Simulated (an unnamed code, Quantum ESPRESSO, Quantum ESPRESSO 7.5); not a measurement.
# 1T-GeSe2, 1 layer: biaxial strain by an ASE script

Aim: band edges, gap and stiffness of 1T-GeSe2, 1 layer under biaxial strain.

Calculated with Quantum ESPRESSO 7.5; plane-wave DFT, PBE, GBRV ultrasoft pseudopotentials (geometry by the unnamed code with PAW datasets; geometry under PBE).

### 1. The structure

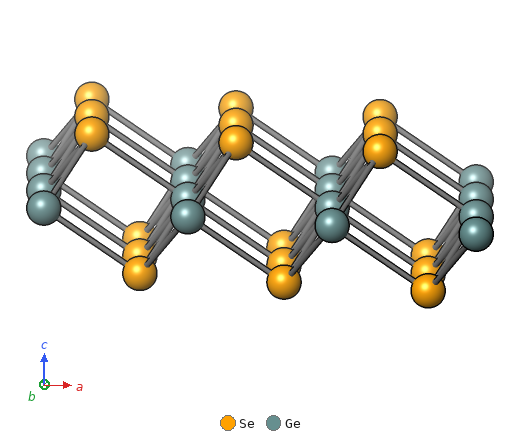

The cell as given, nearly edge on (selenium orange, germanium teal). 3×3×1 cells are drawn. Some periodic images of atoms are drawn too.

The cell holds 3 atoms: 2 Se and 1 Ge. Its edges and angles: a = 3.289 Å, b = 3.289 Å, c = 17.596 Å, α = 90.0°, β = 90.0°, γ = 120.0°. It derives from GeSe2. Vacuum lies along c.

This sheet is a model structure: its symmetry is held, and its stability is not tested here.

### 2. Relaxation with the unnamed code

The geometry comes first, from a plane-wave PAW code, so that the later runs on this slab share one structure.

File input.yaml:

```yaml
crystal:
  lattice:
    - [3.28874, 0.0, 0.0]
    - [-1.64437, 2.8481323864, 0.0]
    - [0.0, 0.0, 17.5959427863]
  atoms:
    - { symbol: Se, position: [0.6666666667, 0.3333333333, 0.4262346207] }
    - { symbol: Ge, position: [0.0, 0.0, 0.5] }
    - { symbol: Se, position: [0.3333333333, 0.6666666667, 0.5737653793] }
kpoints:
  mp_grid: { grid: [12, 12, 1] }
hamiltonian:
  xc: pbe
scf:
  occupations: { method: fermi_dirac, width: 0.05 }
  convergence: { dr2_threshold: 1.0e-08 }
efield:
  axis: 3
  dipole_correction: true
  ramp_position: 0.97
  ramp_width: 0.04
relax:
  f_tol: 0.01
  cell: { fix: [c, alpha, beta] }
output:
  write_potential: true
  write_density: true
  volumetric_format: npy
```

On the command line:

```
dft run input.yaml --threads 2 --pin off --max-ram 4096MiB --backend cpu --events-out ev --progress --plain --runs-dir out
```

Numbers of over 12 decimals in the logs are rounded to 6 here.

What it wrote:

```text
Warning: relax.cell: scf.convergence.dr2_threshold = 1e-8 eV is looser than the 3e-10 eV advised for a relaxation that steers and ends on the stress (1e-10 eV for each atom of the cell: 3). What an SCF threshold leaves in a stress goes as its square root, and in the free energy as the threshold itself, and one threshold admits the most on a small cell: [figures from the program's tests cut] Set scf.convergence.dr2_threshold to 3e-10 eV or tighter. The threshold is an SCF's pass mark: one that does not reach it within its budget of iterations ends unconverged, or closes short of it on a stop that the run arms, and scf.convergence.dr2_threshold's page says what that costs each kind of run
Engine: dft, aarch64-unknown-linux-gnu
Pseudopotentials: kind: paw
Pseudopotential: Se, paw, valence charge 16, recommended cutoff 420 eV (normal), Se.paw
Pseudopotential: Ge, paw, valence charge 14, recommended cutoff 420 eV (normal), Ge.paw
Functional definition: PBE
  parameter kappa = 0.804
  parameter beta = 0.066725
  exchange = pbe_x(kappa = kappa, mu = beta*pi^2/3)
  correlation = pbe_c(beta = beta)
Crystal: 3 atoms, lattice volume = 164.817 Å³
Basis set: ecut = 420 eV, 3263 PW (Γ), exchange–correlation on 48×48×240 points (8 copies of the dense FFT grid, shifted against one another)
Bands: 28, of which v1, the nominal top of the filled ones, is band 23 counted from 1 (22 counted from 0)
Symmetry: 6 space group operations
k-points: 19 of 144 (time reversal used)
Non-local potential: Se, projectors of the file, l = 0: 2, l = 1: 2, l = 2: 3, l = 3: 1
Non-local potential: Ge, projectors of the file, l = 0: 2, l = 1: 2, l = 2: 3, l = 3: 1
PAW form: soft (Blöchl's): semilocal exchange-correlation on the pseudo side does not see the compensation charge
PAW one-centre angular grid: Se, 590 points (default); XC on 64 Gauss nodes
PAW one-centre angular grid: Ge, 590 points (default); XC on 64 Gauss nodes
Initial density: superposition of atomic densities (neutral atoms: chi_scale 0, normalization atom), corrected by the library's trained network
Initial wavefunctions: pseudopotential atomic-orbital guess
Functional: x = pbe(κ = 0.804, μ = 0.219515), c = pbe(β = 0.066725)
SCF iter   1: F=—  HF=-15231.221793 eV  |F-HF|=—  |Δ(HF+E_count)|=         —  Δρ=1.84e-3  dr2=1.63e-2  ethr=1.77e-3  p=0.000 e·Å  D=4.42e-4 V/Å  ΔV_dip=-0.01 eV  dr2_dipole=8.08e-7  V_vac-E_F(+/−)=5.19/5.20 eV  ⟨swp⟩=10.1  Hψ=2830  notcnv=0
efield: sawtooth ramp at fractional position 0.9700 (set: `efield.ramp_position`, or a place that a band, a saddle search or an elastic batch's reference lends), width 0.0400; the density the first Hamiltonian is built on has a dipole p = 0.000 e·Å; the dipole correction subtracts the counter field D = 4.42e-4 V/Å, which shifts the + side's vacuum level by -0.01 eV against the − side's; the planar-averaged density in the ramp window peaks in size at 6.7e-5 e/Å³
preconditioner: auto → LDOS  [insulator: Δε(μ)=0.226 eV  Ē_g=18.835 eV  σ=0.050 eV  W_gap=0.54  n_scr=12 (ndim 8)  ℏωp=14.7 eV  f_vac=0.660  D(μ)=0.61/eV (n_scr^D=4)  ε∞_Penn≈1.6  β→1.0]
SCF iter   2: F=—  HF=-15231.228186 eV  |F-HF|=—  |Δ(HF+E_count)|=   6.39e-3  Δρ=1.80e-3  dr2=2.56e-2  ethr=3.55e-5  p=-0.000 e·Å  D=-1.89e-4 V/Å  ΔV_dip=0.00 eV  dr2_dipole=4.85e-7  V_vac-E_F(+/−)=5.47/5.46 eV  ⟨swp⟩=4.3  Hψ=1460  notcnv=0  defer=14
SCF iter   3: F=—  HF=-15231.221703 eV  |F-HF|=—  |Δ(HF+E_count)|=   6.48e-3  Δρ=3.66e-4  dr2=4.76e-4  ethr=3.55e-5  p=-0.000 e·Å  D=-5.69e-6 V/Å  ΔV_dip=0.00 eV  dr2_dipole=1.24e-9  V_vac-E_F(+/−)=5.28/5.28 eV  ⟨swp⟩=3.3  Hψ=1084  notcnv=0  defer=14
SCF iter   4: F=—  HF=-15231.221581 eV  |F-HF|=—  |Δ(HF+E_count)|=   1.22e-4  Δρ=4.56e-5  dr2=4.19e-6  ethr=1.03e-6  p=0.000 e·Å  D=5.12e-6 V/Å  ΔV_dip=-0.00 eV  dr2_dipole=1.86e-9  V_vac-E_F(+/−)=5.30/5.30 eV  ⟨swp⟩=3.1  Hψ=1040  notcnv=0  defer=14
SCF iter   5: F=—  HF=-15231.221559 eV  |F-HF|=—  |Δ(HF+E_count)|=   2.25e-5  Δρ=1.46e-5  dr2=3.39e-7  ethr=9.10e-9  p=-0.000 e·Å  D=-8.22e-6 V/Å  ΔV_dip=0.00 eV  dr2_dipole=1.43e-10  V_vac-E_F(+/−)=5.30/5.30 eV  ⟨swp⟩=2.1  Hψ=973  notcnv=0  defer=14
SCF iter   6: F=—  HF=-15231.221558 eV  |F-HF|=—  |Δ(HF+E_count)|=   3.01e-8  Δρ=3.73e-6  dr2=1.49e-8  ethr=7.37e-10  p=-0.000 e·Å  D=-4.55e-6 V/Å  ΔV_dip=0.00 eV  dr2_dipole=1.44e-11  V_vac-E_F(+/−)=5.30/5.30 eV  ⟨swp⟩=2.9  Hψ=1063  notcnv=0  defer=14
SCF iter   7: F=-15231.221559 eV  HF=-15231.221559 eV  |F-HF|=3.77e-9  |Δ(HF+E_count)|=   2.59e-8  Δρ=1.31e-6  dr2=2.07e-9  ethr=2.17e-11  p=-0.000 e·Å  D=-5.77e-6 V/Å  ΔV_dip=0.00 eV  dr2_dipole=2.17e-12  V_vac-E_F(+/−)=5.30/5.30 eV  ⟨swp⟩=9.9  Hψ=3659  notcnv=0
SCF 1 converged in 7 iterations: F = -15231.221559 eV  dr2 = 2.07e-9
  greatest PAW one-centre occupation: 1.000 electrons in one spin orbital (limit 2), on the Se atom at site 2 (counted from 0), in its partial waves of l = 2
relax step   1: F+E_penalty+E_count = -15231.22155852 eV  Δ(F+E_penalty+E_count) = +0.000e0 eV  max|allowed force component| = 5.657e0 eV/Å  Δτ_max = 0.0000 Å  P = +14.598 GPa  Ω = 164.817 Å³  fix = [c, alpha, beta]  reactions: c +14.275 GPa  (7 SCF iters, accepted)
Crystal: 3 atoms, lattice volume = 171.633 Å³
Basis set: ecut = 420 eV, 3359 PW (Γ), exchange–correlation on 48×48×240 points (8 copies of the dense FFT grid, shifted against one another)
Initial density: handed on by an earlier stage of this run
Initial wavefunctions: those handed on with the density
iter 1 solved again at ethr=1.83e-4 eV; its pass at ethr=3.10e-3 eV (dr2=8.40e-2 eV) is discarded
SCF iter   1: F=—  HF=-15232.976463 eV  |F-HF|=—  |Δ(HF+E_count)|=         —  Δρ=7.72e-3  dr2=8.31e-2  ethr=1.83e-4  p=-0.000 e·Å  D=-3.43e-5 V/Å  ΔV_dip=0.00 eV  dr2_dipole=3.77e-9  V_vac-E_F(+/−)=5.01/5.01 eV  ⟨swp⟩=2.0  Hψ=3138  notcnv=0
efield: sawtooth ramp at fractional position 0.9700 (set: `efield.ramp_position`, or a place that a band, a saddle search or an elastic batch's reference lends), width 0.0400; the density the first Hamiltonian is built on has a dipole p = -0.000 e·Å; the dipole correction subtracts the counter field D = -3.43e-5 V/Å, which shifts the + side's vacuum level by +0.00 eV against the − side's; the planar-averaged density in the ramp window peaks in size at 3.3e-5 e/Å³
preconditioner: auto → LDOS  [metal: Δε(μ)=0.073 eV  Ē_g=10.811 eV  σ=0.050 eV  W_gap=0.34  n_scr=18 (ndim 8)  ℏωp=11.3 eV  f_vac=0.638  D(μ)=1.16/eV (n_scr^D=6)  β→1.0]
[...]
SCF iter   7: F=-15233.418252 eV  HF=-15233.418252 eV  |F-HF|=2.00e-8  |Δ(HF+E_count)|=   1.12e-7  Δρ=1.74e-6  dr2=4.69e-9  ethr=2.17e-11  p=-0.000 e·Å  D=-2.17e-5 V/Å  ΔV_dip=0.00 eV  dr2_dipole=1.48e-13  V_vac-E_F(+/−)=5.41/5.41 eV  ⟨swp⟩=10.0  Hψ=3813  notcnv=0
SCF 3 converged in 7 iterations: F = -15233.418252 eV  dr2 = 4.69e-9
relax step   3: F+E_penalty+E_count = -15233.41825181 eV  Δ(F+E_penalty+E_count) = -4.561e-1 eV  max|allowed force component| = 6.767e-1 eV/Å  Δτ_max = 0.0045 Å  P = +2.134 GPa  Ω = 188.522 Å³  energy of the carried Pulay correction = -1.645e-3 eV  fix = [c, alpha, beta]  reactions: c +1.709 GPa  (7 SCF iters, accepted)
[...]
relax step   4: F+E_penalty+E_count = -15233.50957781 eV  Δ(F+E_penalty+E_count) = -9.133e-2 eV  max|allowed force component| = 1.619e-1 eV/Å  Δτ_max = 0.0222 Å  P = +0.486 GPa  Ω = 196.930 Å³  energy of the carried Pulay correction = -2.177e-3 eV  fix = [c, alpha, beta]  reactions: c +0.387 GPa  (7 SCF iters, accepted)
[...]
relax step   5: F+E_penalty+E_count = -15233.51548697 eV  Δ(F+E_penalty+E_count) = -5.909e-3 eV  max|allowed force component| = 2.184e-2 eV/Å  Δτ_max = 0.0072 Å  P = +0.055 GPa  Ω = 199.503 Å³  energy of the carried Pulay correction = -2.334e-3 eV  fix = [c, alpha, beta]  reactions: c +0.040 GPa  (6 SCF iters, accepted)
[...]
relax step   6: F+E_penalty+E_count = -15233.51556153 eV  Δ(F+E_penalty+E_count) = -7.456e-5 eV  max|allowed force component| = 3.974e-3 eV/Å  Δτ_max = 0.0019 Å  P = -0.005 GPa  Ω = 199.779 Å³  energy of the carried Pulay correction = -2.351e-3 eV  fix = [c, alpha, beta]  reactions: c -0.024 GPa  (5 SCF iters, accepted)
[...]
relax step   7: F+E_penalty+E_count = -15233.52105727 eV  Δ(F+E_penalty+E_count) = -5.496e-3 eV  max|allowed force component| = 5.503e-3 eV/Å  Δτ_max = 0.0000 Å  P = +0.046 GPa  Ω = 199.779 Å³  fix = [c, alpha, beta]  reactions: c -0.013 GPa  stress off target by 7.63e-2 GPa on what of the cell is left free  SCF on the basis re-selected at this cell (its energy is not comparable with the rows above)  (6 SCF iters)
[...]
relax step   8: F+E_penalty+E_count = -15233.52119005 eV  Δ(F+E_penalty+E_count) = -1.328e-4 eV  max|allowed force component| = 3.477e-3 eV/Å  Δτ_max = 0.0014 Å  P = +0.005 GPa  Ω = 200.293 Å³  energy of the carried Pulay correction = -2.163e-5 eV  fix = [c, alpha, beta]  reactions: c -0.008 GPa  (5 SCF iters, accepted)
iter 1 solved again at ethr=2.31e-7 eV; its pass at ethr=3.10e-3 eV (dr2=1.06e-4 eV) is discarded
SCF iter   1: F=—  HF=-15233.520241 eV  |F-HF|=—  |Δ(HF+E_count)|=         —  Δρ=6.45e-5  dr2=1.73e-7  ethr=2.31e-7  p=-0.000 e·Å  D=-2.06e-5 V/Å  ΔV_dip=0.00 eV  dr2_dipole=2.97e-14  V_vac-E_F(+/−)=5.60/5.60 eV  ⟨swp⟩=3.5  Hψ=3719  notcnv=0
efield: sawtooth ramp at fractional position 0.9700 (set: `efield.ramp_position`, or a place that a band, a saddle search or an elastic batch's reference lends), width 0.0400; the density the first Hamiltonian is built on has a dipole p = -0.000 e·Å; the dipole correction subtracts the counter field D = -2.06e-5 V/Å, which shifts the + side's vacuum level by +0.00 eV against the − side's; the planar-averaged density in the ramp window peaks in size at 2.7e-5 e/Å³
preconditioner: auto → LDOS  [insulator: Δε(μ)=0.113 eV  Ē_g=9.933 eV  σ=0.050 eV  W_gap=0.51  n_scr=40 (ndim 8)  ℏωp=10.5 eV  f_vac=0.640  D(μ)=1.14/eV (n_scr^D=4)  ε∞_Penn≈2.1  β→1.0]
SCF iter   2: F=—  HF=-15233.521212 eV  |F-HF|=—  |Δ(HF+E_count)|=   9.71e-4  Δρ=8.72e-7  dr2=1.71e-9  ethr=2.17e-11  p=-0.000 e·Å  D=-2.04e-5 V/Å  ΔV_dip=0.00 eV  dr2_dipole=2.92e-14  V_vac-E_F(+/−)=5.60/5.60 eV  ⟨swp⟩=10.6  Hψ=4423  notcnv=0
SCF iter   3: F=-15233.521212 eV  HF=-15233.521212 eV  |F-HF|=2.55e-10  |Δ(HF+E_count)|=  8.91e-10  Δρ=3.98e-7  dr2=5.25e-10  ethr=3.72e-12  p=-0.000 e·Å  D=-2.05e-5 V/Å  ΔV_dip=0.00 eV  dr2_dipole=7.24e-14  V_vac-E_F(+/−)=5.60/5.60 eV  ⟨swp⟩=6.1  Hψ=3181  notcnv=0
SCF 9 converged in 3 iterations: F = -15233.521212 eV  dr2 = 5.25e-10
relax step   9: F+E_penalty+E_count = -15233.52121200 eV  Δ(F+E_penalty+E_count) = -2.195e-5 eV  max|allowed force component| = 3.481e-3 eV/Å  Δτ_max = 0.0000 Å  P = +0.005 GPa  Ω = 200.293 Å³  fix = [c, alpha, beta]  reactions: c -0.008 GPa  stress off target by 1.21e-2 GPa on what of the cell is left free  SCF on the basis re-selected at this cell (its energy is not comparable with the rows above)  (3 SCF iters)
basis re-selected at this cell: Δ(F+E_penalty+E_count) = -2.195e-5 eV, ΔP = -0.000 GPa vs the last step (what re-selecting the basis moved, of the pressure what is left beyond the Pulay correction that the steps carried, after the strain that the cell walked since its last selection, with what the two solves' SCF thresholds leave and, on support functions, any second-order correction that the steps lacked; it is no m [...]
SCF converged after 3 iterations
Free energy (F): -15233.521212 eV
Harris-Foulkes:  -15233.521212 eV  (|F-HF|=2.55e-10)
Internal energy: -15233.512302 eV  (E = F + TS)
E sigma→0 (E₀):  -15233.516757 eV
Entropy (-TS):   -0.008910 eV (-2.970 meV/atom)
Fermi energy:    -0.821056 eV
Dipole field:    D = -0.000021 V/Å  (p = -0.000023 e·Å, saw-weighted, corrected)
Work function:   Φ+ = 5.5968 eV   Φ− = 5.5965 eV
Levels:          The Fermi level and band energies are counted from a zero that moves with the ramp; work functions are not
--- Per-component energies (eV) ---
  E_band       = -1317.677768
  E_kinetic    = 346.950544
  E_local      = -33501.295733  (includes V_loc(G=0)·N_el)
  E_nonlocal   = -771.701922
  E_hartree    = 16372.635583
  E_xc         = -282.796470
  E_vxc        = -259.440450  (∫ρ·V_xc dr)
  E_paw        = -5843.949769  (= ΣΔE_a)
  E_vpaw       = 122.536864  (= ΣTr[D̂ρ^β])
  E_aug_tail   = -0.000844  (compensation charges beyond the density's cutoff)
  E_efield     = 0.000000  (sawtooth field / dipole correction)
  E_vefield    = 0.000169  (∫n·V_field dr)
  E_ewald      = 8446.646307
  E_smearing   = -0.008910  (= −TS)
  E_closure    = 0.000000  (closes the sum)
  Σ components = -15233.521212   (vs F -15233.521212, Δ=0.00e0)
--- Forces (eV/Å), atoms counted from 1 ---
  atom   1  Se     0.00000000     0.00000000     0.00348101
  atom   2  Ge    -0.00000000    -0.00000000     0.00000049
  atom   3  Se    -0.00000000     0.00000000    -0.00348143
  max |Σ_I F_I| component: 7.42e-8 eV/Å
--- Stress (GPa, compression-positive) ---
        0.012100      -0.000000      -0.000000
       -0.000000       0.012100      -0.000000
        0.000000      -0.000000      -0.008418
  P = ⅓ Tr σ = 0.0053 GPa (0.053 kbar)
--- Band table (eV; the first three rows and the last of 19) ---
  k-point 0: bands = [... 19 lower, -1.4264, -1.4264, -0.9868, -0.9868, 0.2915, 2.3082, 3.2299, 3.2299, ... 1 higher]
  k-point 1: bands = [... 19 lower, -2.2763, -1.7466, -1.4336, -0.8708, 0.8125, 2.7128, 3.2072, 3.4009, ... 1 higher]
  k-point 2: bands = [... 19 lower, -2.4559, -2.2744, -2.1461, -0.8651, 0.9813, 2.8181, 3.8124, 4.0886, ... 1 higher]
  k-point 18: bands = [... 19 lower, -5.1697, -4.8386, -2.0372, -2.0372, 0.2874, 4.2206, 4.2206, 5.2359, ... 1 higher]
--- Relaxed structure (7 steps of the walk, 7 accepted, 2 SCFs on fresh bases) ---
  F+E_penalty+E_count = -15233.52121200 eV   max|allowed force component| = 3.481e-3 eV/Å   (the final SCF, on the basis selected at the relaxed cell)
  cell:  # Å, volume = 200.2928 Å³
    - [3.625443, 0.0, 0]
    - [-1.812722, 3.139726, 0]
    - [0, 0, 17.5959427863]
  atoms:
    - { symbol: Se, position: [0.666667, 0.333333, 0.413704] }
    - { symbol: Ge, position: [0, 0, 0.500000] }
    - { symbol: Se, position: [0.333333, 0.666667, 0.586295] }
```

It took 36 s on 2 threads of Arm Neoverse V1, shared host; peak memory 0.46 GiB.

Relaxation path:

```
step  energy less that of the first step (eV)  largest force component (eV/Å)  pressure (GPa)  volume (Å³)
   1                                   0.0000                          5.6568           14.60       164.82
   2                                  -1.7406                          1.3513            5.82       171.63
   3                                  -2.1967                          0.6767            2.13       188.52
   4                                  -2.2880                          0.1619            0.49       196.93
   5                                  -2.2939                          0.0218            0.05       199.50
   6                                  -2.2940                          0.0040            0.00       199.78
  7*                                  -2.2995                          0.0055            0.05       199.78
   8                                  -2.2996                          0.0035            0.01       200.29
  9*                                  -2.2997                          0.0035            0.01       200.29
```

Relaxation steps marked * repeat the geometry before them on a plane-wave basis chosen anew for their cell, so energy and pressure can jump there.

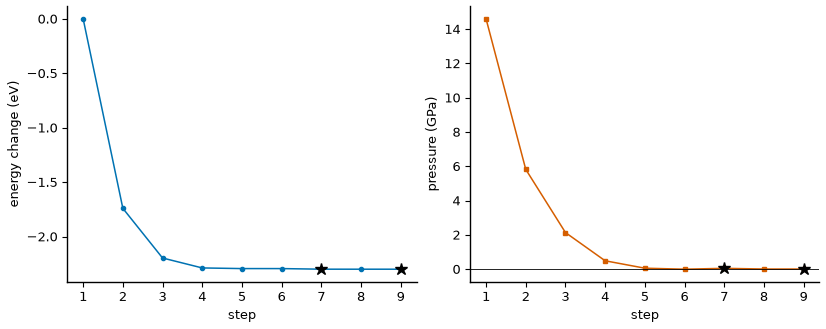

Energy and pressure along the relaxation. Stars mark steps on a basis chosen anew.

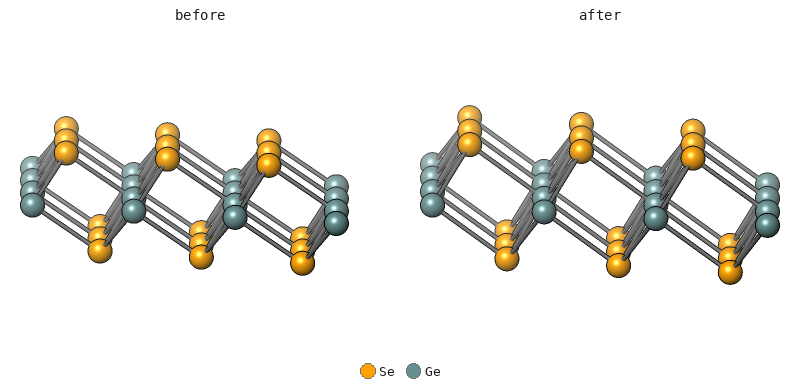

Before and after, at one scale.

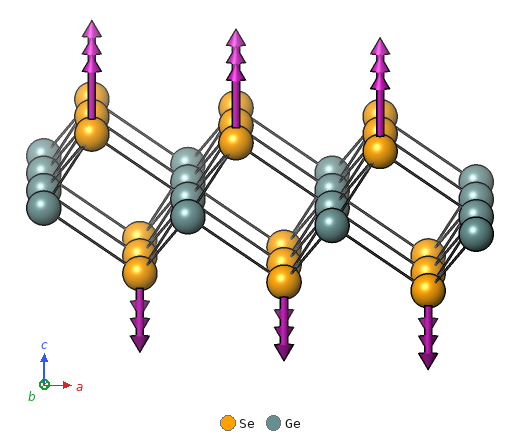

Displacements in the relaxation, exaggerated, measured against the changing cell; the longest in the cell stands for 0.22 Å. 3×3×1 cells are drawn. Some periodic images of atoms are drawn too.

```
cell as run  before  after   change
      a (Å)   3.289  3.625  +10.2 %
      b (Å)   3.289  3.625  +10.2 %
```

The atoms that moved most (Å, along periodic axes as changes of fractional coordinates times the final cell, across vacuum about the mean position):

```
atom     dx     dy      dz  length
 Se1  0.000  0.000  -0.220   0.220
 Se3  0.000  0.000   0.220   0.220
```

Final coordinates:

```xyz
3
Lattice="3.6254 0.0000 0.0000 -1.8127 3.1397 0.0000 0.0000 0.0000 17.5959" Properties=species:S:1:pos:R:3
Se    1.8127    1.0466    7.2795
Ge    0.0000    0.0000    8.7980
Se    0.0000    2.0932   10.3164
```

This step gave:

| Item | Value |
| --- | --- |
| free energy | -15233.5212 eV |
| energy at zero smearing | -15233.5168 eV |
| smearing term TS | 0.008910 eV |
| Fermi energy | -0.8211 eV |
| symmetry operations | 6 |
| work function of the upper face | 5.597 eV |
| work function of the lower face | 5.596 eV |
| dipole along the normal | -2.31e-5 e·Å |

[end of part 1 of 2]

[Logs are printed without paths, hosts, clocks, repeated set-up lines and the standing remarks that a program may print on its own settings, such as how far it seeks lower states.]

[Hosts, paths, dates, database ids (printed as entryN), source tags and the programs' standing remarks are cut or masked in the printed files.]

[Maps of the electrostatic potential energy from the unnamed code leave out the sawtooth potential of an applied field or a dipole correction, so their vacuum need not be flat; planar profiles and work functions include it.]
